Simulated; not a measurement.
**BH+ (doublet): inputs that go wrong**

3 inputs are run for BH+ (doublet) as typed; the log has to tell whether the result can be used and what must change.

Program: an electronic-structure code, Gaussian basis. Level of theory: the settings change from run to run. These are calculated values, not measurements.

8 further runs of the same task are left out: 8 set aside as unsound or not needed.

### Step 1. The geometry

The geometry is a PBE0/def2-TZVP stationary point (not a proven minimum) of the parent state, kept for this charge and spin.

2 atoms, charge 1, spin multiplicity 2.

Atoms are counted from 1 here; the program's logs count them from 0.

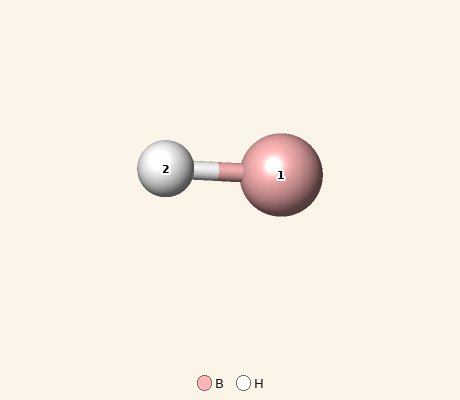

The structure; boron pink, hydrogen white; atoms are numbered from 1 in the order of the file.

Geometry (Å):

```xyz
2

B     0.00000    0.00000    0.00000
H     0.00000    0.00000    1.24104
```

### Step 2. Input 1

in.yaml

```yaml
crystal:
  periodic: [false, false, false]
  atoms:
    - {symbol: B, position_ang: [0.000000, 0.000000, 0.000000]}
    - {symbol: H, position_ang: [0.000000, 0.000000, 1.241044]}
basis:
  gaussian: {orbitals: cc-pVDZ}
total_charge: 1
magnetization: {spin_polarized: false, initial_magnetization: 1}
correlation: {method: dmrg, electrons: outside_noble_gas}
```

Command:

```console
$ dft run in.yaml --threads 1 --pin off --events-out ev --progress --plain --max-ram 2393MiB
```

Standard output:

```text
Error: YAML parse error: error: line 10 column 23: unknown variant `dmrg`, expected one of mp2, rpa, ccsd, ccsd_t, bccd, bccd_t, ccsdt, ccsdt_q, ccsdt_q_b, ccsdtq, fci, sc_nevpt2, fic_nevpt4_sd, fic_mrcisd_q, fic_mrcisd_q_relaxed
  --> <input>:10:23
   |
 8 | total_charge: 1
 9 | magnetization: {spin_polarized: false, initial_magnetization: 1}
10 | correlation: {method: dmrg, electrons: outside_noble_gas}
   |                       ^ unknown variant `dmrg`, expected one of mp2, rpa, ccsd, ccsd_t, bccd, bccd_t, ccsdt, ccsdt_q, ccsdt_q_b, ccsdtq, fci, sc_nevpt2, fic_nevpt4_sd, fic_mrcisd_q, fic_mrcisd_q_relaxed
```

It took 0.03 s on 1 thread of Arm Neoverse V1, shared host.

Diagnosis: The run was refused. The method's name isn't one that the program knows. Fix: name one from the list in the message.

### Step 3. Input 2

in.yaml

```yaml
crystal:
  periodic: [false, false, false]
  atoms:
    - {symbol: B, position_ang: [0.000000, 0.000000, 0.000000]}
    - {symbol: H, position_ang: [0.000000, 0.000000, 1.241044]}
basis:
  gaussian: {orbitals: 6-31G}
total_charge: 1
magnetization: {spin_polarized: false, initial_magnetization: 1}
correlation: {method: sc_nevpt2, electrons: all, active_space: {window: {electrons: 3, orbitals: 3}, states: [{multiplicity: 2, weights: []}]}}
scf: {lower_state_search: full}
```

The command is unchanged.

Standard output:

```text
Error: set 0 has no weights, but each of its states needs one positive weight
```

It took 0.03 s on 1 thread of Arm Neoverse V1, shared host.

Diagnosis: The run was refused. The list of states asked for (weights, spin or count) can't be met. Fix: mend what the message names.

### Step 4. Input 3

in.yaml

```yaml
crystal:
  periodic: [false, false, false]
  atoms:
    - {symbol: B, position_ang: [0.000000, 0.000000, 0.000000]}
    - {symbol: H, position_ang: [0.000000, 0.000000, 1.241044]}
basis:
  gaussian: {orbitals: def2-SVPD, point_charges: [{charge: -0.50, position_ang: [3.242, 0.977, -0.833]}]}
total_charge: 1
magnetization: {spin_polarized: false, initial_magnetization: 1}
correlation: {method: fic_mrcisd_q_relaxed, electrons: outside_noble_gas, active_space: {window: {electrons: 3, orbitals: 3}}}
accuracy: high
scf: {lower_state_search: off}
frozen_core: true
```

Same command.

Standard output:

```text
Error: YAML parse error: error: line 13 column 1: unknown field `frozen_core`, expected one of crystal, accuracy, basis, kpoints, hamiltonian, magnetization, projection, total_charge, correlation, batch, efield, external_charges, scf, relax, neb, saddle, md, ramp, phonons, dielectric, real_time, elastic, magnetic_configurations, gw, evaluate, workflow, output, checkpoint, execution
  --> <input>:13:1
   |
11 | accuracy: high
12 | scf: {lower_state_search: off}
13 | frozen_core: true
   | ^ unknown field `frozen_core`, expected one of crystal, accuracy, basis, kpoints, hamiltonian, magnetization, projection, total_charge, correlation, batch, efield, external_charges, scf, relax, neb, saddle, md, ramp, phonons, dielectric, real_time, elastic, magnetic_configurations, gw, evaluate, workflow, output, checkpoint, execution
```

It took 0.03 s on 1 thread of Arm Neoverse V1, shared host.

**Diagnosis.** The run was refused. The input holds a key that the program doesn't read here. Fix: remove it or spell it as the reference does.

### Step 5. Summary

| input | level | ended | cause | time |
| --- | --- | --- | --- | --- |
| 1 | 'dmrg'/cc-pVDZ | refused | the method's name isn't one that the program knows | 0.03 s |
| 2 | NEVPT2(3,3)/6-31G | refused | the list of states asked for (weights, spin or count) can't be met | 0.03 s |
| 3 | MRCISD+Q(relaxed)(3,3)/def2-SVPD | refused | the input holds a key that the program doesn't read here | 0.03 s |

3 refused.
